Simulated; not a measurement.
# Σ5 (310) boundary in bcc W with Ta (substitutional): structure and resistance

Aim: the relaxed structure and the specific resistance of the Σ5 (310) boundary in bcc W with Ta (substitutional).

Method: plane-wave DFT, PBE, PAW files; relaxation of a bicrystal slab with its lowest layers held; PAW set soft_1, in the first sound run; inputs show where later runs differ.

### 1. Starting point

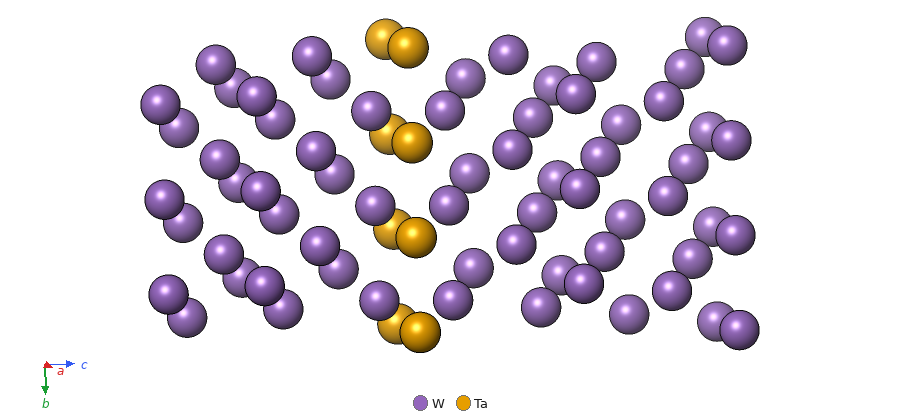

Start, viewed from the side, with the c axis across the page; tungsten purple, tantalum orange. 1×3×1 cells are drawn. Some periodic images of atoms are drawn too.

The cell holds 19 atoms: 18 W and 1 Ta. Cell: a = 5.248 Å, b = 3.165 Å, c = 29.414 Å, α = 90.0°, β = 90.0°, γ = 72.5°. It derives from W. built on the (3 1 0) plane; 1 overlapping atoms removed and the grains opened by 0.4 Å. Vacuum lies along c.

### 2. Relaxing the bicrystal

The boundary is built by mirroring the lower grain in the boundary plane and removing any atoms that overlap; then the Ta is put in at the boundary. A thin bicrystal slab is relaxed first, with the lowest layers held and the upper grain free to shift and open.

The input, input.yaml:

```yaml
crystal:
  lattice:
    - [5.2482270683, 0.0, 0.0]
    - [0.9542231033, 3.0175184024, 0.0]
    - [0.0, 0.0, 29.4143574102]
  atoms:
    - { symbol: W, position: [0.8, 0.6000000001, 0.1699850155] }
    - { symbol: W, position: [0.2, 0.9, 0.2040091358] }
    - { symbol: W, position: [0.6, 0.2, 0.238033256] }
    - { symbol: W, position: [0.0, 0.5, 0.2720573763] }
    - { symbol: W, position: [0.4, 0.8, 0.3060814965] }
    - { symbol: W, position: [0.8, 0.1, 0.3401056168] }
    - { symbol: W, position: [0.2, 0.4, 0.3741297371] }
    - { symbol: W, position: [0.6, 0.7, 0.4081538573] }
    - { symbol: Ta, position: [0.0, 0.0, 0.4421779776] }
    - { symbol: W, position: [0.6, 0.7, 0.4898008991] }
    - { symbol: W, position: [0.2, 0.4, 0.5238250193] }
    - { symbol: W, position: [0.8, 0.1, 0.5578491396] }
    - { symbol: W, position: [0.4, 0.8, 0.5918732599] }
    - { symbol: W, position: [0.0, 0.5, 0.6258973801] }
    - { symbol: W, position: [0.6, 0.2, 0.6599215004] }
    - { symbol: W, position: [0.2, 0.9, 0.6939456206] }
    - { symbol: W, position: [0.8, 0.6000000001, 0.7279697409] }
    - { symbol: W, position: [0.4, 0.3000000001, 0.7619938612] }
    - { symbol: W, position: [0.0, 1.0e-10, 0.7960179814] }
kpoints:
  mp_grid: { grid: [8, 8, 1] }
hamiltonian:
  xc: pbe
  pseudopotentials: { kind: paw, paw: { folder: soft_1 } }
scf:
  occupations: { method: fermi_dirac, width: 0.1 }
relax:
  f_tol: 0.03
  max_steps: 80
  constraints: [{ sites: [0, 1, 2] }]
```

Command:

```console
dft run input.yaml --threads 4 --pin off --max-ram 15360MiB --backend cpu --events-out ev --progress --plain --runs-dir out
```

Numbers of over 12 decimals in the logs are rounded to 6 here.

What it wrote:

```text
Engine: dft, aarch64-unknown-linux-gnu
Pseudopotentials: kind: paw
Pseudopotential: W, paw, valence charge 14, recommended cutoff 420 eV (normal), soft_1/W.paw
Pseudopotential: Ta, paw, valence charge 13, recommended cutoff 420 eV (normal), soft_1/Ta.paw
Functional definition: PBE
  parameter kappa = 0.804
  parameter beta = 0.066725
  exchange = pbe_x(kappa = kappa, mu = beta*pi^2/3)
  correlation = pbe_c(beta = beta)
Crystal: 19 atoms, lattice volume = 465.824 Å³
Basis set: ecut = 420 eV, 9131 PW (Γ), exchange–correlation on 72×48×400 points (8 copies of the dense FFT grid, shifted against one another)
Bands: 159, of which v1, the nominal top of the filled ones, is band 133 counted from 1 (132 counted from 0)
Symmetry: 2 space group operations
Space group: Cm (ITA 8), of the structure as read, at distance tolerance 7.8e-5 Å
k-points: 21 of 64 (time reversal used)
Non-local potential: W, projectors of the file, l = 0: 3, l = 1: 2, l = 2: 2, l = 3: 1
Non-local potential: Ta, projectors of the file, l = 0: 3, l = 1: 2, l = 2: 2, l = 3: 1
PAW form: soft (Blöchl's): semilocal exchange-correlation on the pseudo side does not see the compensation charge
PAW one-centre angular grid: W, 590 points (default); XC on 64 Gauss nodes
PAW one-centre angular grid: Ta, 590 points (default); XC on 64 Gauss nodes
Initial density: superposition of atomic densities (neutral atoms: chi_scale 0, normalization atom)
Initial wavefunctions: pseudopotential atomic-orbital guess
Functional: x = pbe(κ = 0.804, μ = 0.219515), c = pbe(β = 0.066725)
SCF iter   1: F=—  HF=-196879.064156 eV  |F-HF|=—  |Δ(HF+E_count)|=         —  Δρ=5.98e-2  dr2=2.54e2  ethr=3.10e-3  ⟨swp⟩=8.4  Hψ=15072  notcnv=0
preconditioner: auto → LDOS  [metal: Δε(μ)=0.007 eV  Ē_g=5.065 eV  σ=0.100 eV  W_gap=0.02  n_scr=116 (ndim 8)  ℏωp=18.3 eV  f_vac=0.278  D(μ)=11.47/eV (n_scr^D=60)  β→1.0]
SCF iter   2: F=—  HF=-196879.472590 eV  |F-HF|=—  |Δ(HF+E_count)|=   4.08e-1  Δρ=6.18e-2  dr2=4.16e2  ethr=3.10e-3  ⟨swp⟩=12.0  Hψ=15567  notcnv=1  defer=20
SCF iter   3: F=—  HF=-196870.119027 eV  |F-HF|=—  |Δ(HF+E_count)|=    9.35e0  Δρ=1.14e-2  dr2=6.40e0  ethr=3.10e-3  ⟨swp⟩=8.8  Hψ=10867  notcnv=0  defer=30
SCF iter   4: F=—  HF=-196869.913319 eV  |F-HF|=—  |Δ(HF+E_count)|=   2.06e-1  Δρ=3.30e-3  dr2=1.51e-1  ethr=2.41e-3  ⟨swp⟩=3.6  Hψ=4747  notcnv=0  defer=12
SCF iter   5: F=—  HF=-196869.885804 eV  |F-HF|=—  |Δ(HF+E_count)|=   2.75e-2  Δρ=1.42e-3  dr2=6.58e-2  ethr=5.70e-5  ⟨swp⟩=5.3  Hψ=6816  notcnv=0  defer=14
SCF iter   6: F=—  HF=-196869.885394 eV  |F-HF|=—  |Δ(HF+E_count)|=   4.10e-4  Δρ=6.33e-4  dr2=1.51e-2  ethr=2.48e-5  ⟨swp⟩=2.7  Hψ=4519  notcnv=0  defer=11
SCF iter   7: F=—  HF=-196869.884803 eV  |F-HF|=—  |Δ(HF+E_count)|=   5.90e-4  Δρ=1.70e-4  dr2=3.33e-4  ethr=5.69e-6  ⟨swp⟩=2.3  Hψ=4523  notcnv=0  defer=9
SCF iter   8: F=—  HF=-196869.884838 eV  |F-HF|=—  |Δ(HF+E_count)|=   3.46e-5  Δρ=6.69e-5  dr2=1.98e-4  ethr=1.25e-7  ⟨swp⟩=3.2  Hψ=5880  notcnv=0  defer=9
SCF iter   9: F=-196869.884836 eV  HF=-196869.884842 eV  |F-HF|=5.77e-6  |Δ(HF+E_count)|=   3.83e-6  Δρ=2.15e-5  dr2=1.10e-5  ethr=8.49e-9  ⟨swp⟩=3.9  Hψ=12381  notcnv=0
SCF 1 converged in 9 iterations: F = -196869.884836 eV  dr2 = 1.10e-5
  greatest PAW one-centre occupation: 0.999 electrons in one spin orbital (limit 2), on the W atom at site 16 (counted from 0), in its partial waves of l = 0
relax step   1: F+E_penalty+E_count = -196869.88483603 eV  Δ(F+E_penalty+E_count) = +0.000e0 eV  max|allowed force component| = 2.992e0 eV/Å  Δτ_max = 0.0000 Å  (9 SCF iters, dr2 threshold 2.25e-5 eV, accepted)
Initial density: handed on by an earlier stage of this run
Initial wavefunctions: those handed on with the density
iter 1 solved again at ethr=1.25e-3 eV; its pass at ethr=3.10e-3 eV (dr2=3.31e0 eV) is discarded
SCF iter   1: F=—  HF=-196870.798410 eV  |F-HF|=—  |Δ(HF+E_count)|=         —  Δρ=1.23e-2  dr2=3.23e0  ethr=1.25e-3  ⟨swp⟩=2.5  Hψ=12478  notcnv=0  defer=3
preconditioner: auto → LDOS  [metal: Δε(μ)=0.024 eV  Ē_g=4.650 eV  σ=0.100 eV  W_gap=0.06  n_scr=116 (ndim 8)  ℏωp=18.3 eV  f_vac=0.285  D(μ)=13.41/eV (n_scr^D=90)  β→1.0]
SCF iter   2: F=—  HF=-196870.648845 eV  |F-HF|=—  |Δ(HF+E_count)|=   1.50e-1  Δρ=5.65e-3  dr2=5.45e-1  ethr=1.22e-3  ⟨swp⟩=3.5  Hψ=5405  notcnv=0  defer=5
SCF iter   3: F=—  HF=-196870.578289 eV  |F-HF|=—  |Δ(HF+E_count)|=   7.06e-2  Δρ=1.91e-3  dr2=6.35e-2  ethr=2.06e-4  ⟨swp⟩=3.4  Hψ=6675  notcnv=0  defer=2
SCF iter   4: F=—  HF=-196870.566697 eV  |F-HF|=—  |Δ(HF+E_count)|=   1.16e-2  Δρ=4.18e-4  dr2=3.79e-3  ethr=2.40e-5  ⟨swp⟩=2.4  Hψ=5272  notcnv=0  defer=3
SCF iter   5: F=—  HF=-196870.566581 eV  |F-HF|=—  |Δ(HF+E_count)|=   1.17e-4  Δρ=1.28e-4  dr2=3.94e-4  ethr=1.43e-6  ⟨swp⟩=2.1  Hψ=4883  notcnv=0  defer=2
SCF iter   6: F=-196870.566591 eV  HF=-196870.566614 eV  |F-HF|=2.26e-5  |Δ(HF+E_count)|=   3.35e-5  Δρ=4.91e-5  dr2=3.71e-5  ethr=3.77e-8  ⟨swp⟩=3.1  Hψ=12586  notcnv=0
SCF 2 converged in 6 iterations: F = -196870.566591 eV  dr2 = 3.71e-5
  greatest PAW one-centre occupation: 0.999 electrons in one spin orbital (limit 2), on the W atom at site 2 (counted from 0), in its partial waves of l = 0
relax step   2: F+E_penalty+E_count = -196870.56659143 eV  Δ(F+E_penalty+E_count) = -6.818e-1 eV  max|allowed force component| = 6.710e-1 eV/Å  Δτ_max = 0.1949 Å  (6 SCF iters, dr2 threshold 1.00e-4 eV, accepted)
SCF iter   1: F=—  HF=-196870.835756 eV  |F-HF|=—  |Δ(HF+E_count)|=         —  Δρ=1.57e-2  dr2=8.65e0  ethr=3.10e-3  ⟨swp⟩=5.8  Hψ=8533  notcnv=0
preconditioner: auto → LDOS  [metal: Δε(μ)=0.005 eV  Ē_g=4.608 eV  σ=0.100 eV  W_gap=0.01  n_scr=116 (ndim 8)  ℏωp=18.3 eV  f_vac=0.280  D(μ)=13.30/eV (n_scr^D=90)  β→1.0]
SCF iter   2: F=—  HF=-196870.705628 eV  |F-HF|=—  |Δ(HF+E_count)|=   1.30e-1  Δρ=4.63e-3  dr2=3.92e-1  ethr=3.10e-3  ⟨swp⟩=2.0  Hψ=4120  notcnv=0  defer=2
SCF iter   3: F=—  HF=-196870.686896 eV  |F-HF|=—  |Δ(HF+E_count)|=   1.87e-2  Δρ=3.29e-3  dr2=1.77e-1  ethr=1.48e-4  ⟨swp⟩=3.2  Hψ=7209  notcnv=0  defer=4
SCF iter   4: F=—  HF=-196870.656236 eV  |F-HF|=—  |Δ(HF+E_count)|=   3.07e-2  Δρ=4.90e-4  dr2=4.99e-3  ethr=6.67e-5  ⟨swp⟩=2.5  Hψ=5718  notcnv=0  defer=4
SCF iter   5: F=—  HF=-196870.655173 eV  |F-HF|=—  |Δ(HF+E_count)|=   1.06e-3  Δρ=1.34e-4  dr2=3.14e-4  ethr=1.88e-6  ⟨swp⟩=3.0  Hψ=5986  notcnv=0  defer=4
SCF iter   6: F=-196870.655191 eV  HF=-196870.655197 eV  |F-HF|=6.45e-6  |Δ(HF+E_count)|=   2.42e-5  Δρ=4.18e-5  dr2=2.30e-5  ethr=1.06e-8  ⟨swp⟩=3.9  Hψ=13635  notcnv=0
SCF 3 converged in 6 iterations: F = -196870.655191 eV  dr2 = 2.30e-5
relax step   3: F+E_penalty+E_count = -196870.65519066 eV  Δ(F+E_penalty+E_count) = -8.860e-2 eV  max|allowed force component| = 4.298e-1 eV/Å  Δτ_max = 0.1976 Å  (6 SCF iters, dr2 threshold 2.81e-5 eV, accepted)
[...]
relax step   4: F+E_penalty+E_count = -196870.66200482 eV  Δ(F+E_penalty+E_count) = -6.814e-3 eV  max|allowed force component| = 2.867e-1 eV/Å  Δτ_max = 0.0756 Å  (6 SCF iters, dr2 threshold 1.15e-5 eV, accepted)
[...]
relax step   5: F+E_penalty+E_count = -196870.67744404 eV  Δ(F+E_penalty+E_count) = -1.544e-2 eV  max|allowed force component| = 2.952e-2 eV/Å  Δτ_max = 0.0471 Å  (5 SCF iters, dr2 threshold 3.37e-5 eV, accepted)
iter 1 solved again at ethr=7.14e-9 eV; its pass at ethr=3.10e-3 eV (dr2=1.89e-5 eV) is discarded
SCF iter   1: F=—  HF=-196870.677465 eV  |F-HF|=—  |Δ(HF+E_count)|=         —  Δρ=3.81e-5  dr2=1.89e-5  ethr=7.14e-9  ⟨swp⟩=1.7  Hψ=7959  notcnv=0  defer=4
preconditioner: auto → LDOS  [metal: Δε(μ)=0.001 eV  Ē_g=4.606 eV  σ=0.100 eV  W_gap=0.00  n_scr=116 (ndim 8)  ℏωp=18.3 eV  f_vac=0.279  D(μ)=12.66/eV (n_scr^D=82)  β→1.0]
SCF iter   2: F=—  HF=-196870.677461 eV  |F-HF|=—  |Δ(HF+E_count)|=   3.80e-6  Δρ=3.76e-5  dr2=2.06e-5  ethr=7.14e-9  ⟨swp⟩=2.3  Hψ=5608  notcnv=0  defer=4
SCF iter   3: F=—  HF=-196870.677458 eV  |F-HF|=—  |Δ(HF+E_count)|=   3.16e-6  Δρ=8.12e-6  dr2=9.06e-7  ethr=7.14e-9  ⟨swp⟩=2.0  Hψ=4738  notcnv=0  defer=4
SCF iter   4: F=-196870.677458 eV  HF=-196870.677458 eV  |F-HF|=5.08e-8  |Δ(HF+E_count)|=   1.09e-7  Δρ=2.52e-6  dr2=8.23e-8  ethr=3.77e-11  ⟨swp⟩=3.5  Hψ=14697  notcnv=0
SCF 6 converged in 4 iterations: F = -196870.677458 eV  dr2 = 8.23e-8
relax step   6: F+E_penalty+E_count = -196870.67745763 eV  Δ(F+E_penalty+E_count) = -1.359e-5 eV  max|allowed force component| = 2.864e-2 eV/Å  Δτ_max = 0.0000 Å  (4 SCF iters, accepted)
SCF converged after 4 iterations
Free energy (F): -196870.677458 eV
Harris-Foulkes:  -196870.677458 eV  (|F-HF|=5.08e-8)
Internal energy: -196870.254560 eV  (E = F + TS)
E sigma→0 (E₀):  -196870.466009 eV
Entropy (-TS):   -0.422898 eV (-22.258 meV/atom)
Fermi energy:    13.032208 eV
--- Per-component energies (eV) ---
  E_band       = -4004.462536
  E_kinetic    = 7959.705703
  E_local      = -217406.384345  (includes V_loc(G=0)·N_el)
  E_nonlocal   = -464.333676
  E_hartree    = 106655.551858
  E_xc         = -5124.614469
  E_vxc        = -4377.428533  (∫ρ·V_xc dr)
  E_paw        = -162705.153952  (= ΣΔE_a)
  E_vpaw       = -3027.187899  (= ΣTr[D̂ρ^β])
  E_aug_tail   = 0.002768  (compensation charges beyond the density's cutoff)
  E_ewald      = 74214.971553
  E_smearing   = -0.422898  (= −TS)
  E_closure    = -0.000000  (closes the sum)
  Σ components = -196870.677458   (vs F -196870.677458, Δ=0.00e0)
--- Forces (eV/Å), atoms counted from 1 ---
  atom   1  W      0.37873517    -0.11976658     1.88301391
  atom   2  W     -0.52327594     0.16547438    -0.79055374
  atom   3  W      0.14741184    -0.04661572    -1.08031344
  atom   4  W      0.00674370    -0.00213255     0.01195439
  atom   5  W      0.01342527    -0.00424544     0.01087833
  atom   6  W     -0.01333022     0.00421539    -0.01779284
  atom   7  W     -0.02810516     0.00888763    -0.00322096
  atom   8  W      0.00629182    -0.00198965     0.00489810
  atom   9  Ta     0.01051536    -0.00332525    -0.00101703
  atom  10  W      0.00384295    -0.00121525     0.01193701
  atom  11  W      0.00271790    -0.00085947     0.01440429
  atom  12  W      0.00717271    -0.00226821    -0.02864438
  atom  13  W      0.00837022    -0.00264690    -0.01774735
  atom  14  W     -0.00452174     0.00142990     0.01426218
  atom  15  W     -0.00679186     0.00214777    -0.00554791
  atom  16  W     -0.00775570     0.00245257    -0.00542340
  atom  17  W     -0.00864176     0.00273276     0.01325905
  atom  18  W      0.00104335    -0.00032994    -0.01864674
  atom  19  W      0.00620855    -0.00196332     0.00425481
  max |Σ_I F_I| component: 5.64e-5 eV/Å
--- Relaxed structure (6 steps of the walk, 6 accepted, 0 SCFs on fresh bases) ---
  F+E_penalty+E_count = -196870.67745763 eV   max|allowed force component| = 2.864e-2 eV/Å
  atoms:
    - { symbol: W, position: [0.800000, 0.600000, 0.169985] }
    - { symbol: W, position: [0.200000, 0.900000, 0.204009] }
    - { symbol: W, position: [0.600000, 0.2, 0.238033256] }
    - { symbol: W, position: [0.0021561, 0.498922, 0.271517] }
    - { symbol: W, position: [0.404110, 0.797945, 0.306126] }
    - { symbol: W, position: [0.807118, 0.096441, 0.341015] }
    - { symbol: W, position: [0.203752, 0.398124, 0.374611] }
    - { symbol: W, position: [0.597587, 0.701207, 0.407572] }
    - { symbol: Ta, position: [0.024131, -0.012065, 0.451768] }
    - { symbol: W, position: [0.598623, 0.700688, 0.496184] }
    - { symbol: W, position: [0.204402, 0.397799, 0.528794] }
    - { symbol: W, position: [0.806411, 0.096795, 0.562863] }
    - { symbol: W, position: [0.402871, 0.798565, 0.597883] }
    - { symbol: W, position: [0.00440472, 0.497798, 0.631601] }
    - { symbol: W, position: [0.607274, 0.196363, 0.666005] }
    - { symbol: W, position: [0.206635, 0.896682, 0.700192] }
    - { symbol: W, position: [0.802585, 0.598707, 0.735367] }
    - { symbol: W, position: [0.396234, 0.301883, 0.769547] }
    - { symbol: W, position: [0.016383, -0.00819174, 0.797095] }
```

The job ended after 3.7 min (4 threads of Arm Neoverse V2, shared host; peak memory 2.2 GiB).

Relaxation path:

```
step  energy less that of the first step (eV)  largest force component (eV/Å)
   1                                   0.0000                          2.9920
   2                                  -0.6818                          0.6710
   3                                  -0.7704                          0.4298
   4                                  -0.7772                          0.2867
   5                                  -0.7926                          0.0295
   6                                  -0.7926                          0.0286
```

The run keeps the 2 symmetry operations that it works with, so distortions that break them were not tested.

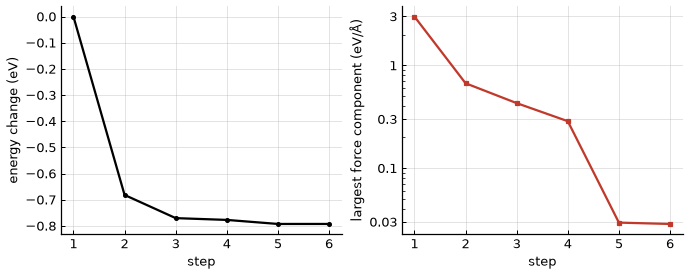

Energy and largest force along the relaxation.

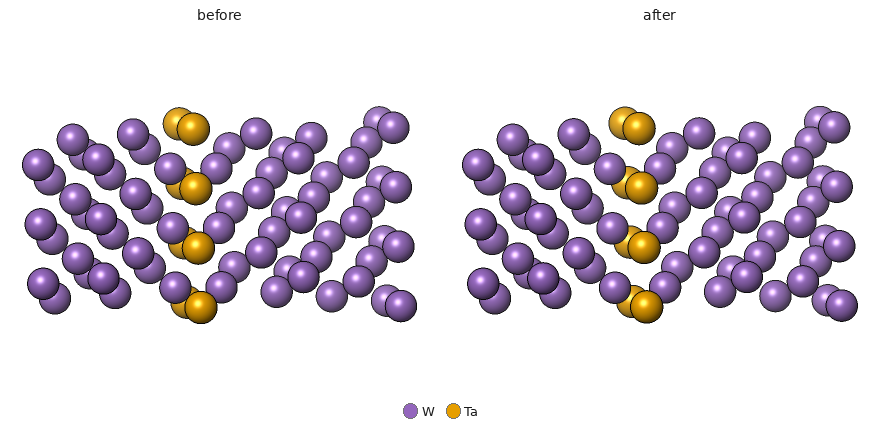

The structure before and after the relaxation, drawn at the same scale.

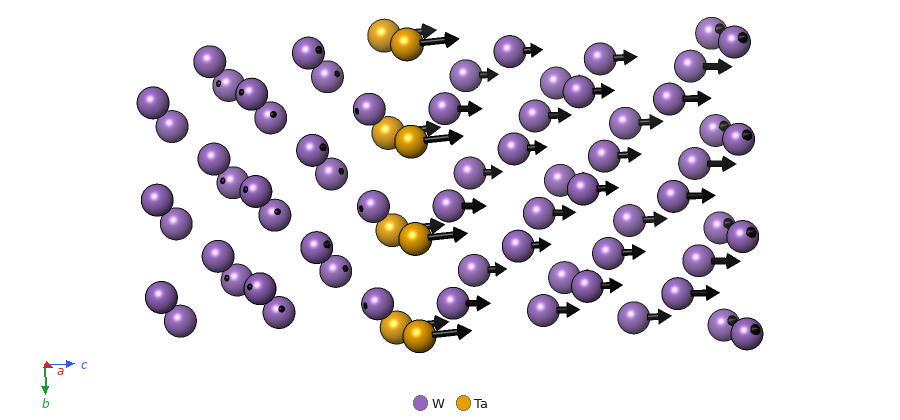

Displacements in the relaxation, exaggerated; the longest in the cell stands for 0.31 Å. 1×3×1 cells are drawn. Some periodic images of atoms are drawn too.

The atoms that moved most (Å):

| atom | dx | dy | dz | length |
| --- | --- | --- | --- | --- |
| Ta9 | 0.115 | -0.036 | 0.282 | 0.307 |
| W18 | -0.018 | 0.006 | 0.222 | 0.223 |
| W17 | 0.012 | -0.004 | 0.218 | 0.218 |
| W10 | -0.007 | 0.002 | 0.188 | 0.188 |
| W16 | 0.032 | -0.010 | 0.184 | 0.187 |
| W15 | 0.035 | -0.011 | 0.179 | 0.183 |
| W13 | 0.014 | -0.004 | 0.177 | 0.177 |
| W14 | 0.021 | -0.007 | 0.168 | 0.169 |

Final coordinates:

```cif
data_structure
_symmetry_space_group_name_H-M 'P 1'
_symmetry_Int_Tables_number 1
_cell_length_a 5.2482
_cell_length_b 3.1648
_cell_length_c 29.4144
_cell_angle_alpha 90.000
_cell_angle_beta 90.000
_cell_angle_gamma 72.452
_cell_volume 465.82
loop_
_atom_site_label
_atom_site_type_symbol
_atom_site_fract_x
_atom_site_fract_y
_atom_site_fract_z
_atom_site_occupancy
W1 W 0.80000 0.60000 0.16999 1
W2 W 0.20000 0.90000 0.20401 1
W3 W 0.60000 0.20000 0.23803 1
W4 W 0.00216 0.49892 0.27152 1
W5 W 0.40411 0.79795 0.30613 1
W6 W 0.80712 0.09644 0.34101 1
W7 W 0.20375 0.39812 0.37461 1
W8 W 0.59759 0.70121 0.40757 1
Ta9 Ta 0.02413 0.98793 0.45177 1
W10 W 0.59862 0.70069 0.49618 1
W11 W 0.20440 0.39780 0.52879 1
W12 W 0.80641 0.09679 0.56286 1
W13 W 0.40287 0.79856 0.59788 1
W14 W 0.00440 0.49780 0.63160 1
W15 W 0.60727 0.19636 0.66600 1
W16 W 0.20664 0.89668 0.70019 1
W17 W 0.80259 0.59871 0.73537 1
W18 W 0.39623 0.30188 0.76955 1
W19 W 0.01638 0.99181 0.79709 1
```

Numbers from this step:

```yaml
free_energy: -196870.6775 eV
energy_at_zero_smearing: -196870.4660 eV
fermi_energy: 13.03 eV
```

The largest force component on a free atom ends at 0.029 eV/Å, under the tolerance of 0.03, after 6 steps.

(Part 1 of 2 ends here.)

[Logs are printed without paths, hosts, clocks, repeated set-up lines and the standing remarks that a program may print on its own settings, such as how far it seeks lower states.]

[Hosts, paths, dates, database ids (printed as entryN), source tags and the programs' standing remarks are cut or masked in the printed files.]
